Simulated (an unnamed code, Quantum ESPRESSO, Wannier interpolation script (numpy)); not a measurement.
# 1 ML Cr on W(110), 1 substrate layers: intrinsic Hall effects, part 2 of 2

Aim: the intrinsic anomalous Hall and Nernst conductivities of 1 ML Cr on W(110), 1 substrate layers, and how far they are converged.

unnamed code; PBE, plane waves, spinors with spin–orbit coupling; Wannier interpolation.

So far. Step 2 (Self-consistent run): The run ends ferromagnetic, in the typed pattern. Step 3 (Overlaps and projections): The run wrote the overlaps, projections and energies for the next step.

## (4) Interpolation on dense meshes

Level of this step: Wannier interpolation of PBE plane-wave DFT on spinors with spin-orbit coupling, norm-conserving fully relativistic potentials; rigid bands, intrinsic parts; majority spin along the axis (Wannier interpolation script (numpy)).

Now the model is summed over the zone. Several meshes show the convergence; the finer ones use the symmetry of the state to skip equivalent points.

A script picks the subspace from the projections, lowers the spread by a short descent, and takes spin and orbital operators from the orthonormalised projections. Pairs of states closer than 0.02 eV are damped in the spin and orbital sums (the key broadening serves the optics alone). Meshes are rounded to multiples of the Wannier mesh, and the results are averaged over the point group, which imposes its zeros and equalities. The tops of the windows are set anew from the energies on the Wannier mesh. The key l_leaves_out drops the listed p shells from the orbital operator. The cell holds 16.1 Å along the normal, vacuum included. Logs give S/cm of that cell; tables and results give the sheet's conductance, and components with a current or field along the normal have no meaning. The axis is that of the majority spin, which the programs print as a positive magnetization.

Contents of berry.in:

```
seed = w
model = projections
fermi_energy = 1.96933
temperature = 300
threads = 2
electrons = 12
moments = -0.000 -0.000 -0.191  0.000 0.000 2.492
meshes = 45 45 1  100 100 1  150 150 1
reduce_mesh = true
outer_window = -5.33 39.85
frozen_window = -5.33 4.97
subspace_iterations = 15
spread_steps = 150
start = atomic
l_leaves_out = 2 5  # p shells of the metals
broadening = 0.1
plane = -0.5 -0.5 -0.0  1 0 0  0 1 0
plane_points = 61
node_window = 0.2
node_mesh = 14
tight_binding_limit = true
bands_file = bands.tsv
path = 0 0 0  0.5 -0.5 0  0.62500003 -0.37499997 0  0.37499997 0.37499997 0  0 0 0  0.5 0 0
check_window = 1.5
```

Launch:

```sh
$ python berry.py berry.in
```

What it wrote:

```text
Wannier interpolation of Berry-phase quantities

 bands 173, functions 36, k-points 25 (5 5 1), neighbours 8
 states in the outer window: 133 to 156; frozen: 19 to 22
 subspace: Omega_I = 31.9169 A^2 after 15 iterations; least singular value of the projections 5.52e-02; spread descent 52 steps; share on the trial orbitals 0.9569
 total spread 44.2531 A^2
   n      centre (A)                     spread (A^2)
   1    0.0000    0.0000    7.7410     1.3553
   2    0.0000    0.0000    7.7423     1.3306
   3    0.0000    0.0000    5.7469     1.3791
   4    0.0000    0.0000    5.7464     1.3820
   5    0.0000    0.0000    6.4922     1.6969
   6    0.0000    0.0000    6.4910     1.6826
[...]
sums are averaged over 4 operations of the point group (2 with time reversal)
 Fermi level of the model for 12 electrons at 300 K: 1.9591 eV (-10 meV from the typed one)

 bands on the path within 1.5 eV of the Fermi level: miss against the run's own, r.m.s. 16.1 meV, largest 92 meV (1291 levels)
 model ready after 9 s

 anomalous Hall conductivity at the Fermi level (S/cm)
   mesh            T = 0: yz          zx          xy    |  T: yz          zx          xy       seconds   points summed
   45   45    1          0.0         0.0        -2.6  |         0.0         0.0        53.6       2.6      2025
  100  100    1          0.0         0.0       -57.6  |         0.0         0.0        54.9       3.5      2775
  150  150    1          0.0         0.0       -62.5  |         0.0         0.0        51.9       7.4      6025
 mesh 45 45 1: spin Hall z:xy x:yz y:zx    -286.0      17.1      14.9; orbital    1394.5    -336.3     559.8; Nernst   0.000   0.000   0.144
 mesh 100 100 1: spin Hall z:xy x:yz y:zx    -298.8      17.1      13.7; orbital    1397.7    -337.3     557.8; Nernst   0.000   0.000   0.223
 mesh 150 150 1: spin Hall z:xy x:yz y:zx    -300.9      17.2      13.4; orbital    1397.3    -337.3     559.7; Nernst   0.000   0.000   0.159
 without the off-diagonal position elements, mesh 100 100 1, at T:         0.0         0.0        55.4
 largest part removed by the averaging on the shifted mesh 45 45 1 (noise of model and mesh): ahc 1, shc 13, ohc 41

 at the Fermi level, T = 300 K: states below 12.000, density of states 3.361 /eV a cell
 anomalous Nernst conductivity yz zx xy (A/(m K)):     0.000     0.000     0.159
 plasma energies xx yy zz (eV):    2.947    2.696    0.000
 spin moment of the model (muB):    0.000    0.000    2.820
 orbital moment about the atoms (muB):   0.0000   0.0000  -0.0464
 spin Hall conductivity ((hbar/e) S/cm); rows current, columns field
   x         0.0        0.0        0.0
             0.0        0.0       17.2
             0.0       28.7        0.0
   y         0.0        0.0      -29.9
             0.0        0.0        0.0
            13.4        0.0        0.0
   z         0.0     -300.9        0.0
           309.4        0.0        0.0
             0.0        0.0        0.0
 orbital (atom-centred) Hall conductivity ((hbar/e) S/cm); rows current, columns field
   x         0.0        0.0        0.0
             0.0        0.0     -337.3
             0.0     -801.1        0.0
   y         0.0        0.0      219.3
             0.0        0.0        0.0
           559.7        0.0        0.0
   z         0.0     1397.3        0.0
         -1303.9        0.0        0.0
             0.0        0.0        0.0
 Berry curvature dipole D_ab:   0.0000  -0.0061   0.0000   0.0210   0.0000   0.0000   0.0000   0.0000   0.0000

[...]
curvature map on 61 x 61 points: largest |Omega| x y z (A^2)       31.3       35.5      309.6

 touching points of neighbouring bands within 0.2 eV: 0 found (1 s; the search isn't exhaustive)
    k (fractional)              lower band  E-EF (eV)  Chern number

 done after 28 s
```

The job ended after 29 s (2 threads of Arm Neoverse V2, shared host; peak memory 0.49 GiB; 45 s of CPU time).

The model follows the run's bands within 1.5 eV of the Fermi energy to 16 meV r.m.s. and 92 meV at worst, inside the 50 and 400 meV that were set as limits.

Wannier model against the run's bands. The electronic bands at the labelled points (eV, zero at the Fermi level of the self-consistent run; # counts the bands kept):

```
point     #9    #10    #11    #12    #13   #14   #15   #16
    Γ  -1.03  -0.93  -0.81  -0.25  -0.13  0.37  0.43  0.50
    Y  -0.79  -0.16   0.74   0.88   1.41  1.93  1.97  2.01
   C0  -1.22  -0.66   0.05   0.43   0.67  0.95  1.31  1.51
   Σ0  -1.22  -0.66   0.05   0.43   0.67  0.95  1.31  1.51
    Γ  -1.03  -0.93  -0.81  -0.25  -0.13  0.37  0.43  0.50
    S  -0.71  -0.50  -0.14   0.19   0.73  0.80  1.97  2.42
```

The same for DFT:

```
point     #9    #10    #11    #12    #13   #14   #15   #16
    Γ  -1.03  -0.93  -0.81  -0.25  -0.13  0.37  0.43  0.50
    Y  -0.77  -0.17   0.75   0.87   1.39  1.93  1.98  2.01
   C0  -1.22  -0.65   0.04   0.41   0.67  0.95  1.32  1.50
   Σ0  -1.22  -0.65   0.04   0.41   0.67  0.95  1.32  1.50
    Γ  -1.03  -0.93  -0.81  -0.25  -0.13  0.37  0.43  0.50
    S  -0.71  -0.51  -0.16   0.19   0.68  0.71  1.93  2.42
```

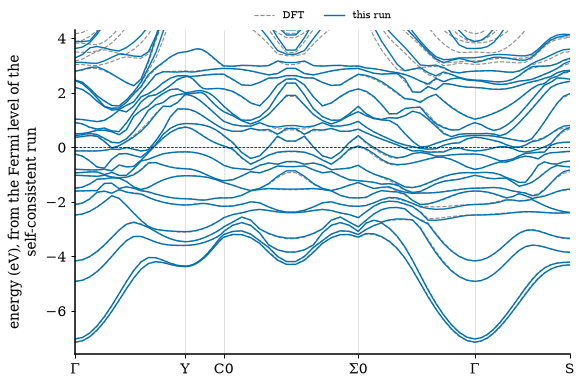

Electronic bands along the path; dashed: DFT.

On the meshes from coarse to fine the Hall conductance at 300 K reads 0.223, 0.228 and 0.216 e²/h. The last step changes it by about 6 %.

On the meshes from coarse to fine the spin Hall component z:xy at 300 K reads -1.191, -1.244 and -1.253 (hbar/e) e²/h. The last step changes it by under 1 %, so at the Fermi energy the sum has settled for this model.

T = 300 K, mesh [150, 150, 1]. Table of anomalous Hall conductivity, xy by shift of the Fermi energy, zero at the neutral filling:

| shift of the Fermi energy (eV) | anomalous Hall conductivity, xy (e²/h) |
| --- | --- |
| -1.4 | -0.0320 |
| -1.2 | 1.06 |
| -1.0 | 0.195 |
| -0.8 | 0.069 |
| -0.6 | -1.06 |
| -0.4 | -0.137 |
| -0.2 | 0.812 |
| 0.0 | 0.216 |
| 0.2 | 0.528 |
| 0.4 | 0.24 |
| 0.6 | -1.31 |
| 0.8 | -0.329 |
| 1.0 | -0.557 |
| 1.2 | 0.785 |
| 1.4 | -0.850 |

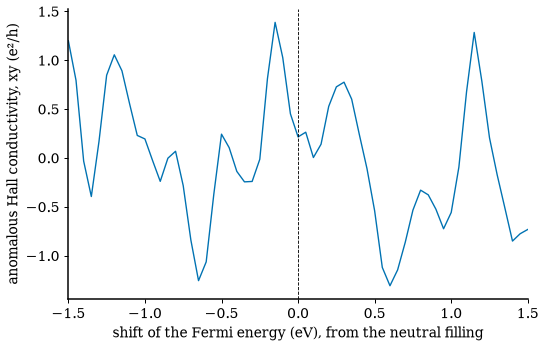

Anomalous Hall conductivity, xy, plotted against shift of the Fermi energy.

T = 300 K, mesh [150, 150, 1]. Spin Hall conductivity, z:xy against shift of the Fermi energy, zero at the neutral filling:

```csv
shift of the Fermi energy (eV),"spin Hall conductivity, z:xy ((hbar/e) e²/h)"
-1.4,-0.304
-1.2,-0.304
-1.0,-1.14
-0.8,0.149
-0.6,0.395
-0.4,-0.284
-0.2,-0.554
0.0,-1.25
0.2,-0.781
0.4,-0.715
0.6,-0.677
0.8,-0.555
1.0,-0.311
1.2,-0.898
1.4,-0.483
```

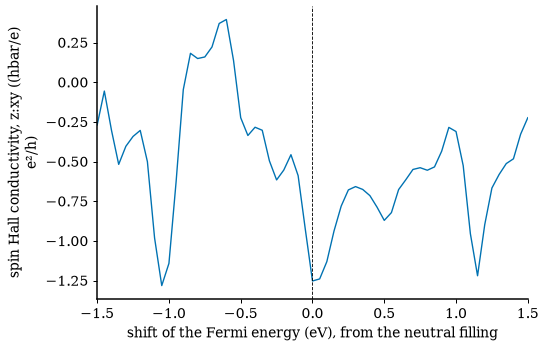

Spin Hall conductivity, z:xy against shift of the Fermi energy.

The orbital current is built from atom-centred L of d and f shells and p of p-block atoms; its size, and at times its sign, hang on that choice and on the model.

T = 300 K, mesh [150, 150, 1]. Table of orbital Hall conductivity, z:xy by shift of the Fermi energy, zero at the neutral filling:

```csv
shift of the Fermi energy (eV),"orbital Hall conductivity, z:xy ((hbar/e) e²/h)"
-1.4,5.89
-1.2,5.10
-1.0,5.87
-0.8,5.94
-0.6,6.87
-0.4,6.64
-0.2,5.24
0.0,5.82
0.2,5.86
0.4,5.39
0.6,4.90
0.8,4.10
1.0,5.07
1.2,4.90
1.4,4.52
```

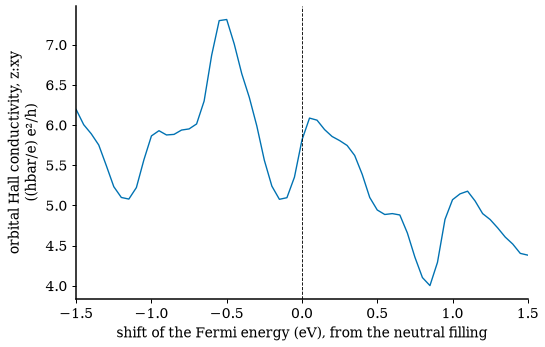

Orbital Hall conductivity, z:xy, plotted against shift of the Fermi energy.

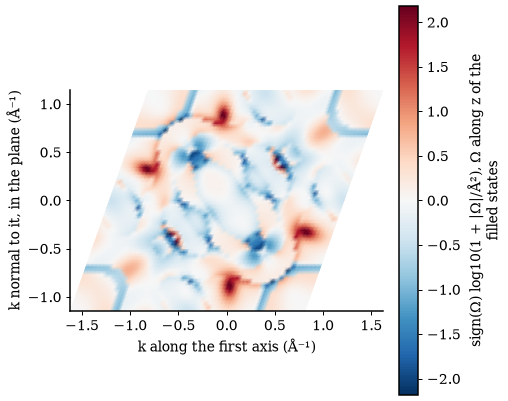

Sign(Ω) log10(1 + |Ω|/Å²), Ω along z of the filled states over k along [1.0, 0.0, 0.0] and k along [0.0, 1.0, 0.0].

## (5) A variant

One choice of the model is changed to see whether the results hang on it: a long subspace iteration.

Contents of berry.in:

```
seed = w
model = projections
fermi_energy = 1.96933
temperature = 300
threads = 2
electrons = 12
moments = -0.000 -0.000 -0.191  0.000 0.000 2.492
meshes = 45 45 1  100 100 1
reduce_mesh = true
outer_window = -5.33 39.85
frozen_window = -5.33 4.97
spread_steps = 150
start = atomic
l_leaves_out = 2 5  # p shells of the metals
broadening = 0.1
subspace_iterations = 120
bands_file = bands.tsv
path = 0 0 0  0.5 -0.5 0  0.62500003 -0.37499997 0  0.37499997 0.37499997 0  0 0 0  0.5 0 0
check_window = 1.5
```

Launch:

```sh
$ python berry.py berry.in
```

What it wrote:

```text
Wannier interpolation of Berry-phase quantities

 bands 173, functions 36, k-points 25 (5 5 1), neighbours 8
 states in the outer window: 133 to 156; frozen: 19 to 22
 subspace: Omega_I = 31.4436 A^2 after 120 iterations; least singular value of the projections 5.31e-02; spread descent 150 steps; share on the trial orbitals 0.9413
 total spread 38.1696 A^2
   n      centre (A)                     spread (A^2)
   1   -0.1360    0.4846    7.5279     1.2650
   2    0.1027   -0.5256    7.4808     1.2468
   3   -0.1132    0.5382    6.2480     1.3492
   4    0.1194   -0.5188    6.2256     1.3552
   5    0.6202    0.0027    7.4827     1.2053
   6   -0.4836    0.0045    6.4846     1.3029
[...]
sums are averaged over 4 operations of the point group (2 with time reversal)
 Fermi level of the model for 12 electrons at 300 K: 1.9585 eV (-11 meV from the typed one)

 bands on the path within 1.5 eV of the Fermi level: miss against the run's own, r.m.s. 12.8 meV, largest 67 meV (1290 levels)
 model ready after 35 s

 anomalous Hall conductivity at the Fermi level (S/cm)
   mesh            T = 0: yz          zx          xy    |  T: yz          zx          xy       seconds   points summed
   45   45    1          0.0         0.0        94.5  |         0.0         0.0        66.4       2.6      2025
  100  100    1          0.0         0.0       -77.7  |         0.0         0.0        32.0       3.6      2775
 mesh 45 45 1: spin Hall z:xy x:yz y:zx    -277.1      17.1      15.1; orbital    1337.1    -317.2     534.7; Nernst   0.000   0.000   0.592
 mesh 100 100 1: spin Hall z:xy x:yz y:zx    -286.9      17.3      12.2; orbital    1339.9    -317.4     527.2; Nernst   0.000   0.000   0.371
 largest part removed by the averaging on the shifted mesh 45 45 1 (noise of model and mesh): ahc 1, shc 16, ohc 12

 at the Fermi level, T = 300 K: states below 11.999, density of states 3.432 /eV a cell
 anomalous Nernst conductivity yz zx xy (A/(m K)):     0.000     0.000     0.371
 plasma energies xx yy zz (eV):    2.925    2.662    0.000
 spin moment of the model (muB):    0.000    0.000    2.820
 orbital moment about the atoms (muB):   0.0000   0.0000  -0.0460
 spin Hall conductivity ((hbar/e) S/cm); rows current, columns field
   x         0.0        0.0        0.0
             0.0        0.0       17.3
             0.0       28.4        0.0
   y         0.0        0.0      -29.9
             0.0        0.0        0.0
            12.2        0.0        0.0
   z         0.0     -286.9        0.0
           320.4        0.0        0.0
             0.0        0.0        0.0
 orbital (atom-centred) Hall conductivity ((hbar/e) S/cm); rows current, columns field
   x         0.0        0.0        0.0
             0.0        0.0     -317.4
             0.0     -770.7        0.0
   y         0.0        0.0      223.8
             0.0        0.0        0.0
           527.2        0.0        0.0
   z         0.0     1339.9        0.0
         -1250.9        0.0        0.0
             0.0        0.0        0.0
 Berry curvature dipole D_ab:   0.0000  -0.0092   0.0000   0.0188   0.0000   0.0000   0.0000   0.0000   0.0000

[...]
done after 41 s
```

It took 41 s on 2 threads; peak memory 0.49 GiB.

Numbers from this step:

- gauge-invariant spread: 31.44 Å²
- miss along the path near the Fermi energy, r.m.s.: 0.01277 eV
- miss along the path near the Fermi energy, largest: 0.06654 eV
- total spread: 38.17 Å²

On the same mesh the Hall value goes from 0.228 to 0.133 e²/h, a change of 42 %, so this choice matters. The Nernst value goes from 0.36 to 0.60 nA/K.

## (6) A changed input

One choice of the model is changed to see whether the results hang on it: a narrow outer window.

Edit berry.in of step 5 so:

```diff
@@ -9,4 +9,4 @@
 reduce_mesh = true
-outer_window = -5.33 39.85
 frozen_window = -5.33 4.97
+subspace_iterations = 15
 spread_steps = 150
@@ -15,3 +15,3 @@
 broadening = 0.1
-subspace_iterations = 120
+outer_window = -5.33 14.03
 bands_file = bands.tsv
```

Launch:

```sh
$ python berry.py berry.in
```

What it wrote:

```text
Wannier interpolation of Berry-phase quantities

 bands 173, functions 36, k-points 25 (5 5 1), neighbours 8
 states in the outer window: 36 to 42; frozen: 19 to 22
 subspace: Omega_I = 59.9957 A^2 after 15 iterations; least singular value of the projections 1.87e-05; spread descent 150 steps; share on the trial orbitals 0.9685
 total spread 138.1918 A^2
   n      centre (A)                     spread (A^2)
   1    0.0108   -0.0153    5.6587     6.8487
   2    0.0104   -0.3230    6.1216     5.2701
   3   -0.0046   -0.0256    4.7717     4.1508
   4    0.0147   -0.0374    5.9067     6.8031
   5    0.0483   -0.0196    7.8749     9.8586
   6    0.1723   -0.0880    6.4851     8.6977
[...]
sums are averaged over 4 operations of the point group (2 with time reversal)
 Fermi level of the model for 12 electrons at 300 K: 1.9742 eV (+5 meV from the typed one)

 bands on the path within 1.5 eV of the Fermi level: miss against the run's own, r.m.s. 71.6 meV, largest 387 meV (1286 levels)
 model ready after 9 s

 anomalous Hall conductivity at the Fermi level (S/cm)
   mesh            T = 0: yz          zx          xy    |  T: yz          zx          xy       seconds   points summed
   45   45    1          0.0         0.0      -606.9  |         0.0         0.0      -211.4       2.6      2025
  100  100    1          0.0         0.0      -115.4  |         0.0         0.0       -96.1       3.5      2775
 mesh 45 45 1: spin Hall z:xy x:yz y:zx    -329.0      -0.9      49.1; orbital    1124.6    -310.8     497.4; Nernst   0.000   0.000   0.152
 mesh 100 100 1: spin Hall z:xy x:yz y:zx    -380.3       2.0      64.6; orbital    1106.4    -311.3     557.6; Nernst   0.000   0.000   2.303
 largest part removed by the averaging on the shifted mesh 45 45 1 (noise of model and mesh): ahc 12, shc 375, ohc 173

 at the Fermi level, T = 300 K: states below 11.997, density of states 3.198 /eV a cell
 anomalous Nernst conductivity yz zx xy (A/(m K)):     0.000     0.000     2.303
 plasma energies xx yy zz (eV):    3.090    3.272    0.000
 spin moment of the model (muB):    0.000    0.000    2.817
 orbital moment about the atoms (muB):   0.0000   0.0000  -0.0412
 spin Hall conductivity ((hbar/e) S/cm); rows current, columns field
   x         0.0        0.0        0.0
             0.0        0.0        2.0
             0.0       29.1        0.0
   y         0.0        0.0      -29.4
             0.0        0.0        0.0
            64.6        0.0        0.0
   z         0.0     -380.3        0.0
           372.7        0.0        0.0
             0.0        0.0        0.0
 orbital (atom-centred) Hall conductivity ((hbar/e) S/cm); rows current, columns field
   x         0.0        0.0        0.0
             0.0        0.0     -311.3
             0.0     -687.5        0.0
   y         0.0        0.0      222.0
             0.0        0.0        0.0
           557.6        0.0        0.0
   z         0.0     1106.4        0.0
          -890.3        0.0        0.0
             0.0        0.0        0.0
 Berry curvature dipole D_ab:   0.0000  -0.0284   0.0000   0.0298   0.0000   0.0000   0.0000   0.0000   0.0000

[...]
done after 15 s
```

Elapsed: 15 s, on 2 threads; peak memory 0.49 GiB; 22 s of CPU time.

This step gave:

```yaml
gauge_invariant_spread: 60.00 Å²
miss_along_the_path_near_the_fermi_energy_r_m_s: 0.07156 eV
miss_along_the_path_near_the_fermi_energy_largest: 0.3867 eV
total_spread: 138.2 Å²
```

The miss along the path goes from 16 to 72 meV r.m.s. That is beyond the limits, so its sums don't count.

## (7) Size in conductance quanta

The log gives 51.9 S/cm for a cell 16.13 Å high. A sheet's conductance is that value times the height: 51.9 S/cm × 16.13×10⁻⁸ cm = 0.837×10⁻⁵ S. One quantum is e²/h = 3.874×10⁻⁵ S, so the sheet carries 0.216 e²/h, whatever the vacuum.

## (8) Outcome

* state: ferromagnetic
* anomalous Hall conductivity at 300 K, σ_xy: 0.216 e²/h
* anomalous Nernst conductivity at 300 K: 0.26 nA/K, in doubt
* spin Hall conductivity z:xy (spin:current,field) at 300 K: -1.253 (hbar/e) e²/h
* Wannier functions: 36, miss along the path 16 meV r.m.s. near the Fermi energy

**Reading.** At 300 K the intrinsic Hall conductivity of the sheet is 0.216 e²/h. The spin Hall conductivity z:xy is -1.25 (hbar/e) e²/h. Within ±1.0 eV this spin Hall component is largest in size, about -1.3, with the Fermi energy shifted by 0.00 eV, and it changes sign in that range; away from zero shift the mesh wasn't checked. In doubt: the Nernst value (not converged in the mesh). A shift of the Fermi energy by ±0.1 eV moves the largest component between 0.005 and 1.03 e²/h, so doping, disorder or another functional can change it much. The curvature is concentrated in small spots (up to 310 Å² on the map), which is why the sums need dense meshes. In the results only the spin Hall component with the spin along the moments is given; where spin–orbit splittings are small, it also hangs on the damping of close pairs (0.02 eV here). Only the intrinsic part is computed; wherever there are carriers, scattering adds side-jump and skew parts of either sign. The typed magnetic state was kept; it was not shown to be the lowest, and a real sample may order otherwise. The atoms were not relaxed.

[Logs and program files are shortened in this print: banners, set-up blocks, solver, clock and traceback lines can be left out without a mark of their own.]

[Logs are printed without paths, hosts, clocks, repeated set-up lines and the standing remarks that a program may print on its own settings, such as how far it seeks lower states.]

[Hosts, paths, dates, database ids (printed as entryN), source tags and the programs' standing remarks are cut or masked in the printed files.]

[Where a cell is said to come from a database of computed structures, the database is the Materials Project.]

[Lattice constants of own cells that a recipe calls measured were typed without a cited source.]

[This study's Quantum ESPRESSO runs used version 7.5.]
